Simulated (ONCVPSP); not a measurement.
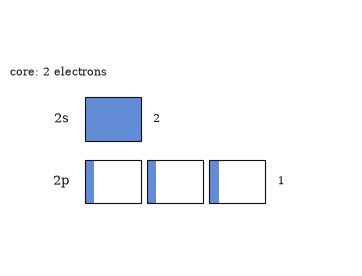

Fig. 1: The valence shells of the reference configuration: a box for each of the 2l + 1 orbitals, shaded by the share of the shell that is filled, with the electron count at the right. The shells are those of the unaltered input.

# Run report: B, pseudopotential generation

System: boron (B, Z = 5), core [He], reference valence 2s2 2p1, valence charge 3. (This line and the method describe the unaltered input from which the odd one was made.)
Method: ONCV potential, PBE, scalar-relativistic, made with ONCVPSP 4.0.1.

## Input file
```
# ATOM AND REFERENCE CONFIGURATION
# atsym  z   nc   nv     iexc    psfile
  B 5.00    1    2        4      upf
#
#   n    l    f
    1    0    2.00
    2    0    2.00
    2    1    1.00
#
# PSEUDOPOTENTIAL AND OPTIMIZATION
# lmax
    1
#
#   l,   rc,      ep,       ncon, nbas, qcut
    0    1.20    0.00    4    9    6.00
    1    3.60    0.00    4    8    3.10
    2    2.80    0.43    4    8    3.70
#
# LOCAL POTENTIAL
# lloc, lpopt,  rc(5),   dvloc0
    4    5    1.15    0.00
#
# VANDERBILT-KLEINMAN-BYLANDER PROJECTORs
# l, nproj, debl
    0    2    1.50
    1    2    1.00
    2    1    1.20
#
# MODEL CORE CHARGE
# icmod, fcfact, rcfact
    1    0.60    0.00
#
# LOG DERIVATIVE ANALYSIS
# epsh1, epsh2, depsh
   -2.00    5.00    0.02
#
# OUTPUT GRID
# rlmax, drl
    6.00    0.01
#
# TEST CONFIGURATIONS
# ncnf
    4
# nvcnf
#   n    l    f
    2
    2    0    2.00
    2    1    0.00
#
    2
    2    0    1.00
    2    1    0.00
#
    2
    2    0    2.00
    2    1    0.50
#
    2
    2    0    0.00
    2    1    3.00
#
```

Launched with:
```bash
oncvpsp.x < B.dat > B.out
```

## Log (extracts)
```
ONCVPSP  (Optimized Norm-Conservinng Vanderbilt PSeudopotential)
scalar-relativistic version 4.0.1

ONCVPSP  (Optimized Norm-Conservinng Vanderbilt PSeudopotential)
scalar-relativistic version 4.0.1 03/01/2019

While it is not required under the terms of the GNU GPL, it is
suggested that you cite D. R. Hamann, Phys. Rev. B 88, 085117 (2013)
in any publication utilizing these pseudopotentials.

Read ERROR, input data file line  17
Program will stop
```

## Outcome

| quantity | value |
| --- | --- |
| outcome | refused by the program |
| hardware | 1 CPU thread, shared host |

## Diagnosis

One thing in this input was made wrong on purpose: lmax lowered by one with the lists unchanged. The generator stopped with the message “Read ERROR, input data file line 17”.

Time and hardware: the ONCVPSP run behind this lasted 0.01 s of wall time on one thread (processor not recorded).
